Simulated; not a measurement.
The input:

```
crystal:
  lattice:
    - [0.0, 4.645368, 0.0]
    - [4.645368, 0.0, 0.0]
    - [2.322684, 2.322684, -5.387337]
  atoms:
    - { symbol: Ca, position: [0.0, 0.0, 0.0] }
    - { symbol: Sb, position: [0.75, 0.25, 0.5] }
    - { symbol: Sb, position: [0.25, 0.75, 0.5] }
    - { symbol: Si, position: [0.362, 0.362, 0.276] }
    - { symbol: Si, position: [0.638, 0.638, 0.724] }
  symmetry: { tolerance: 0.0003 }
kpoints:
  mp_grid: { grid: [8, 8, 6], shift: [0, 0, 0] }
  band_path:
    path:
      - [0.0, 0.0, 0.0]
      - [0.5, 0.5, 0.5]
      - [0.5, 0.5, 0.25]
      - [0.0, 0.5, 0.0]
      - [0.0, 0.0, 0.0]
      - [0.0, 0.0, -0.5]
      - [0.0, 0.40706015, -0.29646993]
    npoints: 8
magnetization:
  spin_polarized: false
scf:
  occupations: { method: fermi_dirac }
  lower_state_search: "off"
  max_iter: 200
hamiltonian:
  pseudopotentials: { kind: paw }
  xc: pbesol
basis:
  ecutwfc: 420
  fft_grid_basis: typed
output:
  forces: true
  stress: true
  eigenvalues: true
  bader: true
  populations: true
  elf: true
  write_potential: true
  volumetric_format: npy
  dos:
    e_range: [-12, 8]
    de: 0.05
    projected: { site_lists: { Ca: [Ca], Sb: [Sb], Si: [Si] } }
checkpoint:
  read: saved_state
```

What will the band structure and density of states look like? The path is Γ–X–P–N–Γ–M–S.

A metal: 3 bands cross the Fermi level along this path. At M the nearest levels lie 0.92 eV below and 0.91 eV above the Fermi level. The density of states at the Fermi level is about 2.5 per eV and cell (mean within 0.25 eV), or 0.49 per atom. By projected weight, the states within 0.3 eV of the Fermi level are Sb (45 %) and Si (45 %); the projections cover about 85 % of the total there.

The structure was built from a prototype or by substitution, so it need not be a known phase. The atoms aren't at rest in this cell (largest force 1.4 eV/Å), so the relaxed material can differ. The cell is at 8 GPa in this functional.

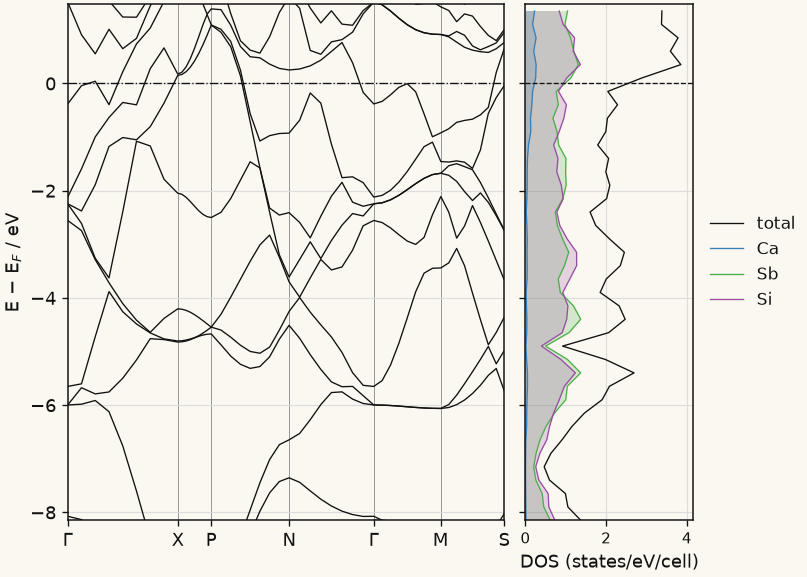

Band structure and density of states. Energies are counted from the Fermi level. The path runs straight from each named point to the next. The partial curves are projected on Löwdin-orthogonalised atomic shells; they sum to less than the total at higher energies, where shells without a projector contribute.

Cost: the run behind this (5 atoms in its input) took 67 s (wall time) on one thread (processor not recorded). The program was a development build.
